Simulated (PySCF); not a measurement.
# doublet C2H6S− at 6 levels

Aim: a comparison of 6 runs (U-r2SCAN/def2-SVPD, U-revPBE/def2-SVPD, UBLYP/def2-SVPD, UPBE/def2-SVPD, USVWN5/def2-SVPD, UTPSS/def2-SVPD) of doublet C2H6S−. The job is set up through a Python script.

Program for the calculation: PySCF 2.14.0.

1 further run of the same task is left out (set aside as unsound or not needed).

## 1. The system as given

C2H6S− has 9 atoms, charge -1, and is taken as a doublet. As SMILES of the parent species, `CCS`. Geometry: relaxed at PBE0-D4/def2-TZVP. This is one conformer, not always the lowest. That shape belongs to the parent species and isn't relaxed for this state.

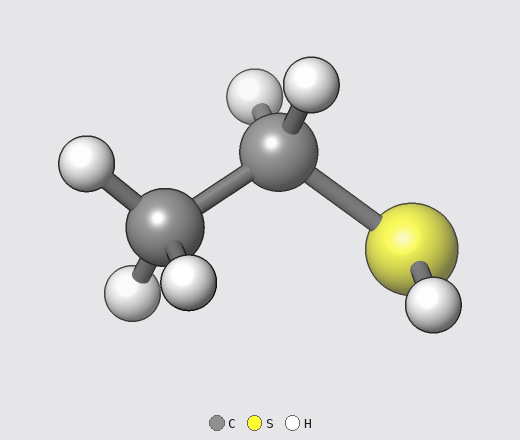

Viewed from a chosen angle; carbon grey, sulfur yellow, hydrogen white.

## 2. A single-point energy at U-r2SCAN/def2-SVPD (run 1)

The input, calc.py:

```python
from pyscf import gto, dft

mol = gto.Mole()
mol.atom = '''
C     -1.287017     0.666280    -1.100066
C      1.208518    -0.419330    -0.217243
S      1.018865    -2.139491     2.739045
H     -2.711681    -0.813433    -1.283162
H     -1.066259     1.595760    -2.933592
H     -1.999746     2.068381     0.237312
H      1.918374    -1.814987    -1.563540
H      2.653138     1.043960    -0.053555
H      0.265809    -0.187177     4.174802
'''
mol.charge = -1
mol.verbose = 3
mol.basis = 'def2-svpd'
mol.unit = 'bohr'
mol.max_memory = 1860
mol.spin = 1
mol.build()

myscf = dft.UKS(mol, xc='r2scan')
myscf.grids.level = 5
myscf.conv_tol = 1e-10
myscf.kernel()
if not myscf.converged:
    myscf = myscf.newton().run(myscf.mo_coeff, myscf.mo_occ)

e_tot = myscf.e_tot
print('E(%s) = %.9f' % ('R2SCAN', e_tot))
```

Launch:

```sh
OMP_NUM_THREADS=1 python calc.py
```

Standard output:

```text
WARN: HOMO -0.0443836775113393 >= LUMO -0.0443836775113402

converged SCF energy = -477.70188090274  <S^2> = 0.75193307  2S+1 = 2.0019321
E(R2SCAN) = -477.701880903
```

Run time: 2.4 min. Hardware: 1 thread of Arm Neoverse V2, shared host; peak memory 0.68 GiB.

## 3. A single-point energy at U-revPBE/def2-SVPD (run 2)

The input, job.py:

```python
from pyscf import gto, dft

system = gto.M(
    atom='''
C   -0.681060   0.352580  -0.582130
C    0.639520  -0.221900  -0.114960
S    0.539160  -1.132170   1.449440
H   -1.434960  -0.430450  -0.679020
H   -0.564240   0.844440  -1.552390
H   -1.058220   1.094540   0.125580
H    1.015160  -0.960450  -0.827390
H    1.403980   0.552440  -0.028340
H    0.140660  -0.099050   2.209210
''',
    verbose=3,
    spin=1,
    max_memory=1860,
    charge=-1,
    basis='def2-svpd',
)

ks = dft.UKS(system, xc='revpbe')
ks.grids.level = 5
ks.conv_tol = 1e-10
ks.kernel()
if not ks.converged:
    ks = ks.newton().run(ks.mo_coeff, ks.mo_occ)

energy = ks.e_tot
print('E(%s) = %.9f' % ('REVPBE', energy))
```

Launch:

```sh
OMP_NUM_THREADS=1 python job.py
```

Standard output:

```text
converged SCF energy = -477.688376606357  <S^2> = 0.75061703  2S+1 = 2.0006169
E(REVPBE) = -477.688376606
```

Run time: 55 s. Hardware: 1 thread of Arm Neoverse V2, shared host; peak memory 0.64 GiB.

Runs 3 to 5 aren't shown in full; the table further down has their settings and results.

## 4. The energy at UTPSS/def2-SVPD (run 6)

The input, job.py:

```python
from pyscf import gto, dft

system = gto.M(
    atom='''
C     -1.287017     0.666280    -1.100066
C      1.208518    -0.419330    -0.217243
S      1.018865    -2.139491     2.739045
H     -2.711681    -0.813433    -1.283162
H     -1.066259     1.595760    -2.933592
H     -1.999746     2.068381     0.237312
H      1.918374    -1.814987    -1.563540
H      2.653138     1.043960    -0.053555
H      0.265809    -0.187177     4.174802
''',
    max_memory=1860,
    unit='bohr',
    charge=-1,
    spin=1,
    verbose=3,
    basis='def2-svpd',
)

mf = dft.UKS(system, xc='tpss')
mf.grids.level = 5
mf.conv_tol = 1e-10
mf.kernel()
if not mf.converged:
    mf = mf.newton().run(mf.mo_coeff, mf.mo_occ)

e_final = mf.e_tot
print('E = %.10f Eh' % e_final)
```

Launch:

```sh
OMP_NUM_THREADS=1 python job.py
```

Standard output:

```text
converged SCF energy = -477.822885567536  <S^2> = 0.75070627  2S+1 = 2.0007061
E = -477.8228855675 Eh
```

Wall time 2.4 min (1 thread of Arm Neoverse V2, shared host); peak memory 0.68 GiB.

## 5. Overview of the runs

```csv
run,level,energy (Eh),HOMO energy (eV),LUMO energy (eV),⟨S²⟩,wall time
1,U-r2SCAN/def2-SVPD,-477.701881,3.21,4.07,0.752,2.4 min
2,U-revPBE/def2-SVPD,-477.688377,3.29,3.73,0.751,55 s
3,UBLYP/def2-SVPD,-477.723444,3.37,3.77,0.750,52 s
4,UPBE/def2-SVPD,-477.497980,3.23,3.72,0.751,49 s
5,USVWN5/def2-SVPD,-475.655663,3.10,3.53,0.750,34 s
6,UTPSS/def2-SVPD,-477.822886,3.37,3.74,0.751,2.4 min
```

## 6. What came out

| quantity | value |
| --- | --- |
| run 6: total energy | -477.82289 Eh |
| run 6: HOMO energy (highest over α and β) | 3.37 eV |
| run 6: LUMO energy (lowest over α and β) | 3.74 eV |
| run 6: ⟨S²⟩ | 0.751 |

What this shows: Totals of different functionals can't be ranked against each other. In runs 1, 2, 3, 4, 5, 6 the HOMO lies above zero, so the outermost electron may be held by the basis alone. All runs together took 7.9 min, the longest 2.4 min.
